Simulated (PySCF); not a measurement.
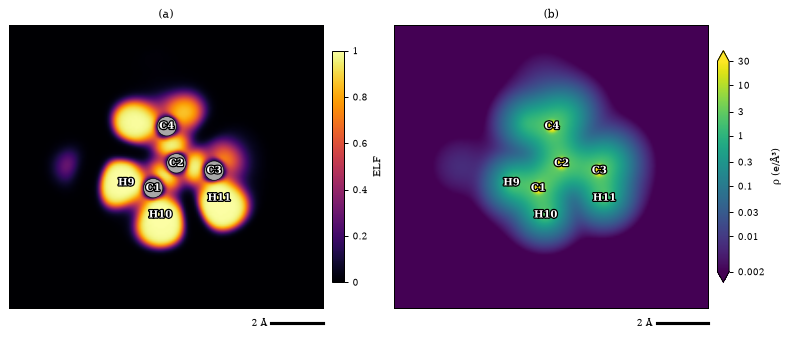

Figure 1: C4H13ClSi3 (SMILES C=C(C)C[SiH2][SiH2][SiH2]Cl). (a) electron localisation function; (b) electron density on the plane of atoms H9, C1 and H10. Grey discs cover the atomic cores in the ELF map.

Geometry: GFN2-xTB.

These are results of PBE0/pcSseg-1, SCF density, gas phase, non-relativistic in PySCF, not measurements.

The calculation's input:

```
{"job": {"kind": "nmr", "xc": "PBE0", "basis": "pcSseg-1"}, "charge": 0, "multiplicity": 1}
C     -0.995329    -0.392309     1.667588
C     -1.479296    -0.574891     0.447373
C     -2.798505    -0.009618     0.020458
C     -0.727814    -1.317500    -0.605942
Si     0.212439    -0.120944    -1.770136
Si     1.455860     1.360092    -0.493360
Si     3.058046     0.362647     0.858802
Cl     4.232954     1.755769     1.748604
H     -0.048522    -0.807322     1.970434
H     -1.532171     0.162897     2.417750
H     -3.258906     0.561714     0.822000
H     -3.476597    -0.812241    -0.268745
H     -2.667311     0.638677    -0.845007
H     -0.003056    -1.988576    -0.143364
H     -1.414987    -1.930776    -1.188947
H     -0.776476     0.520601    -2.650134
H      1.015768    -0.967045    -2.665267
H      2.120987     2.310149    -1.403418
H      0.570932     2.223022     0.305763
H      3.972651    -0.510421     0.117604
H      2.530414    -0.446985     1.958054
```

Launched as:

```sh
OMP_NUM_THREADS=1 python probes_run.py task.json out
```

> Interpret the plot.

Atoms in the plane: C and H. C–C (1.33 Å): the density is about 2.3 e/Å³ at the midpoint; the ELF peaks at about 0.95 between the atoms (a short, multiple covalent bond). C–H (1.08 Å): the density is about 2 e/Å³ at the midpoint; the ELF climbs to about 1 towards the hydrogen, as it does in any bond to H (a covalent bond by its length). C–C (1.49 Å): ρ is about 1.7 e/Å³ halfway; the ELF peaks at about 0.95 between the atoms, as expected for localised, covalent bonding.

The PBE0/pcSseg-1 NMR shielding run behind this (21 atoms in its input) took 1.9 min on one thread of Arm Neoverse N1, with a peak memory of 1 GiB. The host was shared with other jobs.
